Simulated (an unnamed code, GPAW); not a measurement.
**BaCd2N2 (model structure): optical spectrum from first principles**

Aim: the dielectric function of BaCd2N2 (model structure), and the optical constants that follow from it. The cell was made here by substitution or stacking, whether or not such a phase is known. It was built so: All P replaced by N and Zn replaced by Cd in the I4/mmm structure of BaZn2P2. The cell is first relaxed with the unnamed code.

Method: DFT, PBE, plane-wave PAW (GPAW data sets), scalar-relativistic, RPA, optical limit, in GPAW 26.7.0.

### 1. Starting point

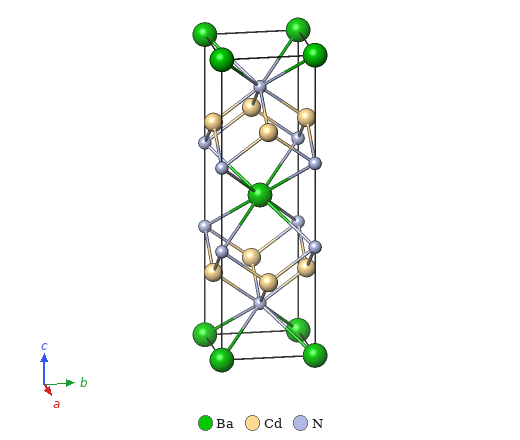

Start, viewed slightly off an axis; barium green, cadmium orange, nitrogen light blue. This picture shows the conventional cell, with its axes. Some periodic images of atoms are drawn too.

### 2. Relaxation

Spectra hang on bond lengths, so the cell is first brought to its minimum.

This step: DFT, PBE, plane-wave PAW, default files, scalar-relativistic, relaxation (unnamed code).

Contents of input.yaml:

```yaml
crystal:
  lattice:
    - [-1.93425572, 1.93425572, 6.36634354]
    - [1.93425572, -1.93425572, 6.36634354]
    - [1.93425572, 1.93425572, -6.36634354]
  atoms:
    - { symbol: Ba, position: [0.0, 0.0, 0.0] }
    - { symbol: Cd, position: [0.25, 0.75, 0.5] }
    - { symbol: Cd, position: [0.75, 0.25, 0.5] }
    - { symbol: "N", position: [0.6393, 0.6393, 0.0] }
    - { symbol: "N", position: [0.3607, 0.3607, 0.0] }
kpoints:
  mp_grid: { grid: [8, 8, 8] }
scf:
  occupations: { method: fermi_dirac, width: 0.05 }
hamiltonian:
  xc: pbe
output:
  forces: true
  stress: true
relax:
  f_tol: 0.02
  max_steps: 50
  cell: {}
```

Started as:

```sh
$ dft run input.yaml --threads 1 --pin off --max-ram 4096MiB --backend cpu --events-out ev --progress --plain --runs-dir out
```

Numbers of over 12 decimals in the logs are rounded to 6 here.

Output:

```text
basis.fft_grid_basis auto: the FFT boxes are laid along the combinations [[1, 0, 1], [0, 1, 1], [0, 0, 1]] of the cell's own vectors, 3.869, 3.869 and 6.929 Å long. The dense box has 27×27×48 points. Along the cell's own vectors, as sized, it would have 48×48×48, 3.16 times as many. Of the 16 symmetry operations that the crystal satisfies within crystal.symmetry.tolerance (time reversal apart; of a slab, those that k [...]
Engine: dft, x86_64-unknown-linux-gnu
Pseudopotentials: kind: paw
Pseudopotential: Ba, paw, valence charge 10, recommended cutoff 420 eV (normal), Ba.paw
Pseudopotential: Cd, paw, valence charge 20, recommended cutoff 420 eV (normal), Cd.paw
Pseudopotential: N, paw, valence charge 5, recommended cutoff 420 eV (normal), N.paw
Functional definition: PBE
  parameter kappa = 0.804
  parameter beta = 0.066725
  exchange = pbe_x(kappa = kappa, mu = beta*pi^2/3)
  correlation = pbe_c(beta = beta)
Crystal: 5 atoms, lattice volume = 95.275 Å³
Basis set: ecut = 420 eV, 1897 PW (Γ), FFT grids on a1+a3, a2+a3, a3, exchange–correlation on 54×54×96 points (8 copies of the dense FFT grid, shifted against one another)
Bands: 36, of which v1, the nominal top of the filled ones, is band 30 counted from 1 (29 counted from 0)
Symmetry: 16 space group operations
Space group: I4/mmm (ITA 139), of the structure as read, at distance tolerance 4.6e-5 Å
k-points: 59 of 512
Non-local potential: Ba, projectors of the file, l = 0: 3, l = 1: 2, l = 2: 2, l = 3: 2
Non-local potential: Cd, projectors of the file, l = 0: 3, l = 1: 2, l = 2: 2, l = 3: 1
Non-local potential: N, projectors of the file, l = 0: 2, l = 1: 2, l = 2: 1
PAW form: soft (Blöchl's): semilocal exchange-correlation on the pseudo side does not see the compensation charge
PAW one-centre angular grid: Ba, 194 points (default); XC on 64 Gauss nodes
PAW one-centre angular grid: Cd, 590 points (default); XC on 64 Gauss nodes
PAW one-centre angular grid: N, 110 points (default); XC on 64 Gauss nodes
Initial density: superposition of atomic densities (neutral atoms: chi_scale 0, normalization atom), corrected by the library's trained network
Initial wavefunctions: pseudopotential atomic-orbital guess
Functional: x = pbe(κ = 0.804, μ = 0.219515), c = pbe(β = 0.066725)
SCF iter   1: F=—  HF=-23224.996969 eV  |F-HF|=—  |Δ(HF+E_count)|=         —  Δρ=3.10e-3  dr2=1.92e-2  ethr=1.77e-3  ⟨swp⟩=8.6  Hψ=9534  notcnv=0  defer=1
preconditioner: auto → Resta (q_TF=auto, 2.526 Å⁻¹)  ε∞=5.9  [insulator: Δε(μ)=0.327 eV  Ē_g=11.096 eV  σ=0.050 eV  W_gap=0.89  n_scr=32 (ndim 8)  ℏωp=24.7 eV  f_vac=0.000  D(μ)=0.08/eV (n_scr^D=0)  ε∞_Penn≈5.9]
SCF iter   2: F=—  HF=-23224.995350 eV  |F-HF|=—  |Δ(HF+E_count)|=   1.62e-3  Δρ=9.33e-4  dr2=1.41e-3  ethr=3.19e-5  ⟨swp⟩=2.3  Hψ=4308  notcnv=0  defer=44
SCF iter   3: F=—  HF=-23224.995258 eV  |F-HF|=—  |Δ(HF+E_count)|=   9.22e-5  Δρ=3.68e-4  dr2=3.11e-4  ethr=2.36e-6  ⟨swp⟩=2.0  Hψ=3085  notcnv=0  defer=44
SCF iter   4: F=—  HF=-23224.995246 eV  |F-HF|=—  |Δ(HF+E_count)|=   1.17e-5  Δρ=1.01e-4  dr2=1.68e-5  ethr=5.18e-7  ⟨swp⟩=2.0  Hψ=3584  notcnv=0  defer=44
SCF iter   5: F=—  HF=-23224.995251 eV  |F-HF|=—  |Δ(HF+E_count)|=   4.62e-6  Δρ=3.18e-5  dr2=9.31e-7  ethr=2.80e-8  ⟨swp⟩=2.0  Hψ=3554  notcnv=0  defer=44
SCF iter   6: F=—  HF=-23224.995251 eV  |F-HF|=—  |Δ(HF+E_count)|=   1.74e-7  Δρ=1.40e-5  dr2=2.10e-7  ethr=1.67e-10  ⟨swp⟩=6.0  Hψ=8536  notcnv=0
SCF iter   7: F=-23224.995251 eV  HF=-23224.995251 eV  |F-HF|=8.60e-9  |Δ(HF+E_count)|=   1.02e-8  Δρ=3.08e-6  dr2=1.69e-8  ethr=1.67e-10  ⟨swp⟩=4.2  Hψ=7683  notcnv=0
SCF 1 converged in 7 iterations: F = -23224.995251 eV  dr2 = 1.69e-8
  greatest PAW one-centre occupation: 1.000 electrons in one spin orbital (limit 2), on the Cd atom at site 2 (counted from 0), in its partial waves of l = 0
relax step   1: F+E_penalty+E_count = -23224.99525103 eV  Δ(F+E_penalty+E_count) = +0.000e0 eV  max|allowed force component| = 3.983e-1 eV/Å  Δτ_max = 0.0000 Å  P = +0.621 GPa  Ω = 95.275 Å³  (7 SCF iters, dr2 threshold 1.00e-7 eV, accepted)
Crystal: 5 atoms, lattice volume = 93.368 Å³
Basis set: ecut = 420 eV, 1857 PW (Γ), FFT grids on a1+a3, a2+a3, a3, exchange–correlation on 54×54×96 points (8 copies of the dense FFT grid, shifted against one another)
Initial density: handed on by an earlier stage of this run
Initial wavefunctions: those handed on with the density
iter 1 solved again at ethr=1.58e-4 eV; its pass at ethr=3.10e-3 eV (dr2=9.49e-2 eV) is discarded
SCF iter   1: F=—  HF=-23225.104547 eV  |F-HF|=—  |Δ(HF+E_count)|=         —  Δρ=9.39e-3  dr2=9.51e-2  ethr=1.58e-4  ⟨swp⟩=1.9  Hψ=13566  notcnv=0
preconditioner: auto → Resta (q_TF=auto, 2.534 Å⁻¹)  ε∞=6.1  [insulator: Δε(μ)=0.244 eV  Ē_g=11.039 eV  σ=0.050 eV  W_gap=0.57  n_scr=32 (ndim 8)  ℏωp=24.9 eV  f_vac=0.000  D(μ)=0.07/eV (n_scr^D=0)  ε∞_Penn≈6.1]
SCF iter   2: F=—  HF=-23225.088381 eV  |F-HF|=—  |Δ(HF+E_count)|=   1.62e-2  Δρ=3.44e-3  dr2=1.37e-2  ethr=1.58e-4  ⟨swp⟩=2.3  Hψ=3534  notcnv=0
SCF iter   3: F=—  HF=-23225.086204 eV  |F-HF|=—  |Δ(HF+E_count)|=   2.18e-3  Δρ=7.81e-4  dr2=7.90e-4  ethr=2.29e-5  ⟨swp⟩=2.0  Hψ=3732  notcnv=0
SCF iter   4: F=—  HF=-23225.086084 eV  |F-HF|=—  |Δ(HF+E_count)|=   1.20e-4  Δρ=1.44e-4  dr2=1.77e-5  ethr=1.32e-6  ⟨swp⟩=2.1  Hψ=3826  notcnv=0
SCF iter   5: F=—  HF=-23225.086153 eV  |F-HF|=—  |Δ(HF+E_count)|=   6.93e-5  Δρ=5.94e-5  dr2=2.29e-6  ethr=2.95e-8  ⟨swp⟩=2.4  Hψ=3927  notcnv=0
SCF iter   6: F=-23225.086153 eV  HF=-23225.086153 eV  |F-HF|=1.01e-7  |Δ(HF+E_count)|=   9.05e-8  Δρ=1.89e-5  dr2=3.05e-7  ethr=8.33e-10  ⟨swp⟩=6.3  Hψ=9820  notcnv=0
SCF 2 converged in 6 iterations: F = -23225.086153 eV  dr2 = 3.05e-7
relax step   2: F+E_penalty+E_count = -23225.08615263 eV  Δ(F+E_penalty+E_count) = -9.090e-2 eV  max|allowed force component| = 1.129e-1 eV/Å  Δτ_max = 0.0838 Å  P = +0.045 GPa  Ω = 93.368 Å³  energy of the carried Pulay correction = +2.606e-3 eV  (6 SCF iters, dr2 threshold 5.00e-7 eV, accepted)
Crystal: 5 atoms, lattice volume = 94.048 Å³
Basis set: ecut = 420 eV, 1873 PW (Γ), FFT grids on a1+a3, a2+a3, a3, exchange–correlation on 54×54×96 points (8 copies of the dense FFT grid, shifted against one another)
iter 1 solved again at ethr=7.15e-6 eV; its pass at ethr=3.10e-3 eV (dr2=4.29e-3 eV) is discarded
SCF iter   1: F=—  HF=-23225.089408 eV  |F-HF|=—  |Δ(HF+E_count)|=         —  Δρ=1.99e-3  dr2=4.08e-3  ethr=7.15e-6  ⟨swp⟩=3.3  Hψ=11688  notcnv=0
preconditioner: auto → Resta (q_TF=auto, 2.531 Å⁻¹)  ε∞=6.0  [insulator: Δε(μ)=0.285 eV  Ē_g=11.066 eV  σ=0.050 eV  W_gap=0.63  n_scr=32 (ndim 8)  ℏωp=24.8 eV  f_vac=0.000  D(μ)=0.07/eV (n_scr^D=0)  ε∞_Penn≈6.0]
SCF iter   2: F=—  HF=-23225.088701 eV  |F-HF|=—  |Δ(HF+E_count)|=   7.06e-4  Δρ=7.48e-4  dr2=6.67e-4  ethr=6.80e-6  ⟨swp⟩=2.0  Hψ=2935  notcnv=0
SCF iter   3: F=—  HF=-23225.088584 eV  |F-HF|=—  |Δ(HF+E_count)|=   1.17e-4  Δρ=1.61e-4  dr2=4.34e-5  ethr=1.11e-6  ⟨swp⟩=2.0  Hψ=3570  notcnv=0
SCF iter   4: F=—  HF=-23225.088616 eV  |F-HF|=—  |Δ(HF+E_count)|=   3.20e-5  Δρ=2.89e-5  dr2=9.46e-7  ethr=7.23e-8  ⟨swp⟩=2.0  Hψ=3685  notcnv=0
iter 5 did not close the SCF: its close was put off for the readings that it lacked (scf_convergence_deferred on its scf_iter line)
SCF iter   5: F=-23225.088616 eV  HF=-23225.088616 eV  |F-HF|=7.39e-8  |Δ(HF+E_count)|=   8.29e-9  Δρ=1.42e-5  dr2=1.31e-7  ethr=1.58e-9  ⟨swp⟩=2.6  Hψ=3976  notcnv=0
SCF iter   6: F=-23225.088616 eV  HF=-23225.088616 eV  |F-HF|=4.70e-9  |Δ(HF+E_count)|=   1.96e-8  Δρ=4.28e-6  dr2=1.47e-8  ethr=2.18e-10  ⟨swp⟩=4.2  Hψ=9857  notcnv=0
SCF 3 converged in 6 iterations: F = -23225.088616 eV  dr2 = 1.47e-8
relax step   3: F+E_penalty+E_count = -23225.08861595 eV  Δ(F+E_penalty+E_count) = -2.463e-3 eV  max|allowed force component| = 1.639e-2 eV/Å  Δτ_max = 0.0199 Å  P = -0.145 GPa  Ω = 94.048 Å³  energy of the carried Pulay correction = +1.672e-3 eV  (6 SCF iters, dr2 threshold 5.00e-7 eV, accepted)
[...]
relax step   4: F+E_penalty+E_count = -23225.08883155 eV  Δ(F+E_penalty+E_count) = -2.156e-4 eV  max|allowed force component| = 7.516e-3 eV/Å  Δτ_max = 0.0005 Å  P = -0.046 GPa  Ω = 93.943 Å³  energy of the carried Pulay correction = +1.815e-3 eV  (6 SCF iters, dr2 threshold 5.66e-8 eV, accepted)
[...]
relax step   5: F+E_penalty+E_count = -23225.08890293 eV  Δ(F+E_penalty+E_count) = -7.138e-5 eV  max|allowed force component| = 5.793e-4 eV/Å  Δτ_max = 0.0010 Å  P = +0.000 GPa  Ω = 93.902 Å³  energy of the carried Pulay correction = +1.872e-3 eV  (6 SCF iters, dr2 threshold 1.21e-8 eV, accepted)
[...]
relax step   6: F+E_penalty+E_count = -23225.08847051 eV  Δ(F+E_penalty+E_count) = +4.324e-4 eV  max|allowed force component| = 1.379e-3 eV/Å  Δτ_max = 0.0000 Å  P = -0.009 GPa  Ω = 93.902 Å³  stress off target by 7.65e-2 GPa  SCF on the basis re-selected at this cell (its energy is not comparable with the rows above)  (6 SCF iters)
[...]
relax step   7: F+E_penalty+E_count = -23225.08852359 eV  Δ(F+E_penalty+E_count) = -5.308e-5 eV  max|allowed force component| = 3.003e-4 eV/Å  Δτ_max = 0.0003 Å  P = -0.001 GPa  Ω = 93.877 Å³  energy of the carried Pulay correction = +3.242e-5 eV  (6 SCF iters, dr2 threshold 1.46e-8 eV, accepted)
iter 1 solved again at ethr=1.82e-6 eV; its pass at ethr=3.10e-3 eV (dr2=1.09e-3 eV) is discarded
SCF iter   1: F=—  HF=-23225.088451 eV  |F-HF|=—  |Δ(HF+E_count)|=         —  Δρ=2.63e-6  dr2=1.34e-9  ethr=1.82e-6  ⟨swp⟩=3.6  Hψ=14407  notcnv=0
eigensolver tolerance schedule: the retry pair's looser diagonalisation over-reported the residual by 811954.44 of it (diagonalisation noise at an unbounded share of the residual, at the tolerance the schedule requests for it); recorded, not acted on — ethr = c·dr2/N_el stays at c = 1.0e-1
SCF iter   2: F=—  HF=-23225.088502 eV  |F-HF|=—  |Δ(HF+E_count)|=   5.15e-5  Δρ=1.45e-6  dr2=2.92e-10  ethr=2.24e-12  ⟨swp⟩=5.3  Hψ=7602  notcnv=0
SCF iter   3: F=—  HF=-23225.088502 eV  |F-HF|=—  |Δ(HF+E_count)|=   1.12e-9  Δρ=6.82e-7  dr2=5.97e-11  ethr=1.00e-12  ⟨swp⟩=2.6  Hψ=3731  notcnv=0
iter 4 did not close the SCF: its close was put off for the readings that it lacked (scf_convergence_deferred on its scf_iter line)
SCF iter   4: F=-23225.088502 eV  HF=-23225.088502 eV  |F-HF|=0.00e0  |Δ(HF+E_count)|=  3.60e-10  Δρ=8.14e-8  dr2=2.79e-12  ethr=1.00e-12  ⟨swp⟩=1.4  Hψ=2181  notcnv=0
iter 5 did not close the SCF: its close was put off for the readings that it lacked (scf_convergence_deferred on its scf_iter line)
SCF iter   5: F=-23225.088502 eV  HF=-23225.088502 eV  |F-HF|=7.28e-12  |Δ(HF+E_count)|=  7.28e-12  Δρ=1.84e-8  dr2=4.05e-13  ethr=1.00e-12  ⟨swp⟩=1.1  Hψ=2130  notcnv=0
iter 6 did not close the SCF: its close was put off for the readings that it lacked (scf_convergence_deferred on its scf_iter line)
SCF iter   6: F=-23225.088502 eV  HF=-23225.088502 eV  |F-HF|=1.46e-11  |Δ(HF+E_count)|=  7.28e-12  Δρ=6.18e-9  dr2=3.50e-14  ethr=1.00e-12  ⟨swp⟩=1.2  Hψ=2134  notcnv=0
iter 7 did not close the SCF: its close was put off for the readings that it lacked (scf_convergence_deferred on its scf_iter line)
SCF iter   7: F=-23225.088502 eV  HF=-23225.088502 eV  |F-HF|=0.00e0  |Δ(HF+E_count)|=  1.46e-11  Δρ=1.49e-9  dr2=2.00e-15  ethr=1.00e-12  ⟨swp⟩=1.1  Hψ=2131  notcnv=0
SCF iter   8: F=-23225.088502 eV  HF=-23225.088502 eV  |F-HF|=3.64e-12  |Δ(HF+E_count)|=  3.64e-12  Δρ=4.15e-10  dr2=1.52e-16  ethr=1.00e-12  ⟨swp⟩=3.4  Hψ=5457  notcnv=0
SCF 8 converged in 8 iterations: F = -23225.088502 eV  dr2 = 1.52e-16
relax step   8: F+E_penalty+E_count = -23225.08850227 eV  Δ(F+E_penalty+E_count) = +2.132e-5 eV  max|allowed force component| = 3.012e-4 eV/Å  Δτ_max = 0.0000 Å  P = -0.001 GPa  Ω = 93.877 Å³  stress off target by 5.06e-3 GPa  SCF on the basis re-selected at this cell (its energy is not comparable with the rows above)  (8 SCF iters)
basis re-selected at this cell: Δ(F+E_penalty+E_count) = +2.132e-5 eV, ΔP = -0.000 GPa vs the last step (what re-selecting the basis moved, of the pressure what is left beyond the Pulay correction that the steps carried, after the strain that the cell walked since its last selection, with what the two solves' SCF thresholds leave and, on support functions, any second-order correction that the steps lacked; it is no m [...]
SCF converged after 8 iterations
Free energy (F): -23225.088502 eV
Harris-Foulkes:  -23225.088502 eV  (|F-HF|=3.64e-12)
Internal energy: -23225.087762 eV  (E = F + TS)
E sigma→0 (E₀):  -23225.088132 eV
Entropy (-TS):   -0.000740 eV (-0.148 meV/atom)
Fermi energy:    11.705025 eV
--- Per-component energies (eV) ---
  E_band       = -843.444853
  E_kinetic    = 1428.580065
  E_local      = -9146.827647  (includes V_loc(G=0)·N_el)
  E_nonlocal   = 215.138359
  E_hartree    = 4270.423739
  E_xc         = -641.466218
  E_vxc        = -731.368741  (∫ρ·V_xc dr)
  E_paw        = -13643.638806  (= ΣΔE_a)
  E_vpaw       = -1149.814562  (= ΣTr[D̂ρ^β])
  E_aug_tail   = 0.000194  (compensation charges beyond the density's cutoff)
  E_ewald      = -5707.297448
  E_smearing   = -0.000740  (= −TS)
  E_closure    = 0.000000  (closes the sum)
  Σ components = -23225.088502   (vs F -23225.088502, Δ=0.00e0)
--- Forces (eV/Å), atoms counted from 1 ---
  atom   1  Ba    -0.00000000     0.00000000     0.00000000
  atom   2  Cd    -0.00000000     0.00000000     0.00000000
  atom   3  Cd    -0.00000000    -0.00000000     0.00000000
  atom   4  N      0.00000000     0.00000000    -0.00030115
  atom   5  N      0.00000000     0.00000000     0.00030115
  max |Σ_I F_I| component: 1.12e-16 eV/Å
--- Stress (GPa, compression-positive) ---
        0.001107       0.000000      -0.000000
        0.000000       0.001107       0.000000
        0.000000      -0.000000      -0.005056
  P = ⅓ Tr σ = -0.0009 GPa (-0.009 kbar)
--- Relaxed structure (6 steps of the walk, 6 accepted, 2 SCFs on fresh bases) ---
  F+E_penalty+E_count = -23225.08850227 eV   max|allowed force component| = 3.012e-4 eV/Å   (the final SCF, on the basis selected at the relaxed cell)
  cell:  # Å, volume = 93.8772 Å³
    - [-1.962398, 1.962398, 6.094328]
    - [1.962398, -1.962398, 6.094328]
    - [1.962398, 1.962398, -6.094328]
  atoms:
    - { symbol: Ba, position: [-2.733349961254578e-19, -2.733349961254578e-19, 0] }
    - { symbol: Cd, position: [0.250000, 0.75, 0.500000] }
    - { symbol: Cd, position: [0.75, 0.250000, 0.500000] }
    - { symbol: N, position: [0.634379, 0.634379, 0] }
    - { symbol: N, position: [0.365621, 0.365621, 0] }
```

Run time: 52 s. Hardware: 1 thread of Intel Xeon Platinum 8488C (Sapphire Rapids), shared host; peak memory 0.53 GiB.

Step by step:

```
step  energy less that of the first step (eV)  largest force component (eV/Å)  pressure (GPa)  volume (Å³)
   1                                   0.0000                          0.3983            0.62        95.27
   2                                  -0.0909                          0.1129            0.05        93.37
   3                                  -0.0934                          0.0164           -0.15        94.05
   4                                  -0.0936                          0.0075           -0.05        93.94
   5                                  -0.0937                          0.0006            0.00        93.90
  6*                                  -0.0932                          0.0014           -0.01        93.90
   7                                  -0.0933                          0.0003            0.00        93.88
  8*                                  -0.0933                          0.0003            0.00        93.88
```

Relaxation steps marked * repeat the geometry before them on a plane-wave basis chosen anew for their cell, so energy and pressure can jump there.

The run keeps the 16 symmetry operations that it works with, so distortions that break them were not tested.

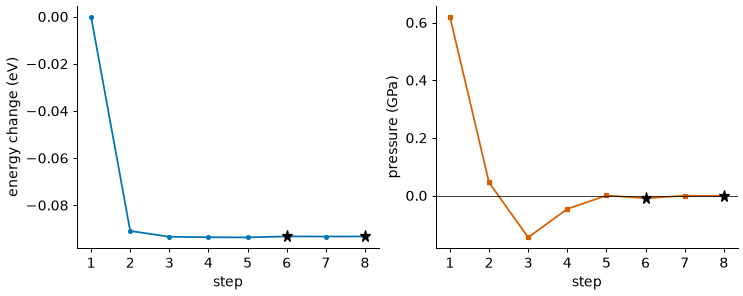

Energy and pressure along the relaxation. Stars mark steps on a basis chosen anew.

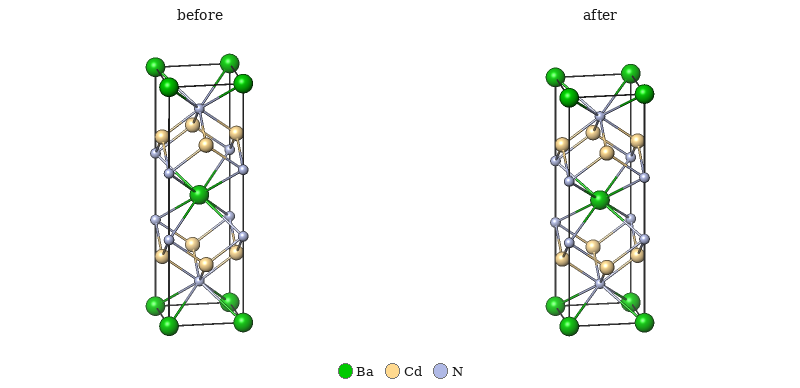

The structure before and after the relaxation, drawn at the same scale.

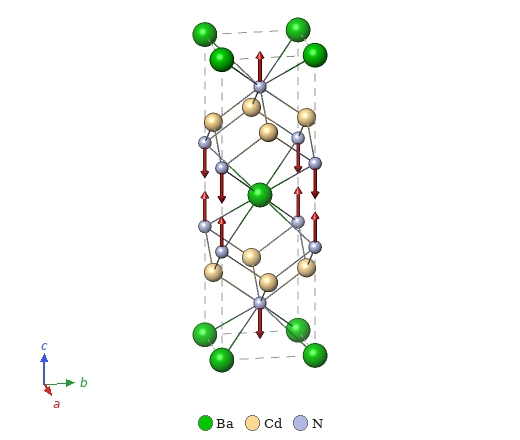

Displacements in the relaxation, exaggerated, measured against the changing cell; the longest in the cell stands for 0.06 Å. Some periodic images of atoms are drawn too.

```
conventional cell, symmetrised  before   after  change
                         a (Å)   3.869   3.925  +1.5 %
                         b (Å)   3.869   3.925  +1.5 %
                         c (Å)  12.733  12.189  -4.3 %
              volume (Å³/atom)   19.05   18.78  -1.5 %
```

The atoms that moved most (Å, as changes of fractional coordinates times the final cell):

```
atom     dx     dy      dz  length
  N4  0.000  0.000  -0.060   0.060
  N5  0.000  0.000   0.060   0.060
```

The relaxed structure:

```xyz
5
Lattice="-1.9624 1.9624 6.0943 1.9624 -1.9624 6.0943 1.9624 1.9624 -6.0943" Properties=species:S:1:pos:R:3 pbc="T T T"
Ba    0.0000    0.0000    0.0000
Cd    1.9624    0.0000    3.0472
Cd    0.0000    1.9624    3.0472
N     0.0000    0.0000    7.7322
N     0.0000    0.0000    4.4564
```

The relaxation ends with a largest force component of 3.0e-4 eV/Å and a pressure of 0.00 GPa.

(Part 1 of 3 ends here.)

[Machine, clock and banner lines and Python warnings are left out of the logs.]

[Logs are printed without paths, hosts, clocks, repeated set-up lines and the standing remarks that a program may print on its own settings, such as how far it seeks lower states.]

[Hosts, paths, dates, database ids (printed as entryN), source tags and the programs' standing remarks are cut or masked in the printed files.]
